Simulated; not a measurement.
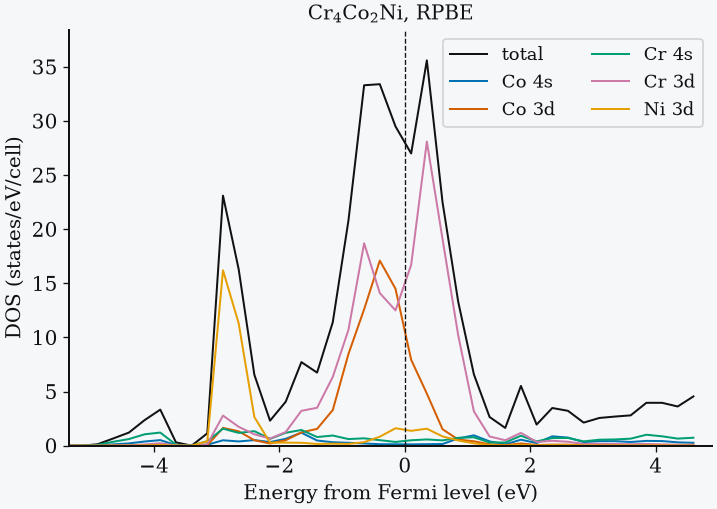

Figure made from data computed with an electronic-structure code.

Density of states. Energies are counted from the Fermi level. The partial curves are projected on Löwdin-orthogonalised atomic shells.

This input was run:

```
crystal:
  lattice:
    - [-0.010337, 4.545345, 4.480974]
    - [4.351033, 0.040005, 4.430632]
    - [4.408567, 4.552538, -0.017529]
  atoms:
    - { symbol: Co, position: [0.006608, 0.994476, 0.977158] }
    - { symbol: Co, position: [0.233235, 0.233849, 0.256535] }
    - { symbol: Cr, position: [0.617388, 0.631314, 0.631794] }
    - { symbol: Cr, position: [0.152399, 0.587887, 0.610096] }
    - { symbol: Cr, position: [0.601817, 0.630773, 0.153673] }
    - { symbol: Cr, position: [0.643835, 0.112707, 0.632346] }
    - { symbol: Ni, position: [0.251034, 0.193857, 0.916522] }
kpoints:
  mp_grid: { grid: [4, 4, 4], shift: [0.0, 0.5, 0.5] }
magnetization:
  spin_polarized: false
scf:
  occupations: { method: fermi_dirac }
  lower_state_search: "off"
  max_iter: 200
hamiltonian:
  pseudopotentials: { kind: paw }
  xc: rpbe
basis:
  ecutwfc: 420
  fft_grid_basis: typed
output:
  forces: true
  stress: true
  eigenvalues: true
  bader: true
  populations: true
  elf: true
  write_potential: true
  volumetric_format: npy
  dos:
    e_range: [-12, 8]
    de: 0.05
    projected: { site_lists: { Co: [Co], Cr: [Cr], Ni: [Ni] } }
checkpoint:
  read: saved_state
```

Q: What is the density of states at the Fermi level?

A: It is a metal. The density of states at the Fermi level is about 28 per eV and cell (mean within 0.25 eV), or 4 per atom.

Q: Which states dominate at the Fermi level?

A: By projected weight, the states within 0.3 eV of the Fermi level are Cr 3d (50 %) and Co 3d (40 %).

Q: Where is the centre of the Co 3d band?

A: Over the range shown, the centre of the Co 3d weight lies 0.5 eV below the Fermi level, and about 80 % of the shell is filled.

The run has no spin polarisation, so a magnetic state may lie lower. The atoms aren't at rest in this cell (largest force 1.0 eV/Å), so the relaxed material can differ.

Time and hardware: the run behind this (7 atoms in its input) took 2.2 min of wall time on 2 threads (processor not recorded). The program was a development build.
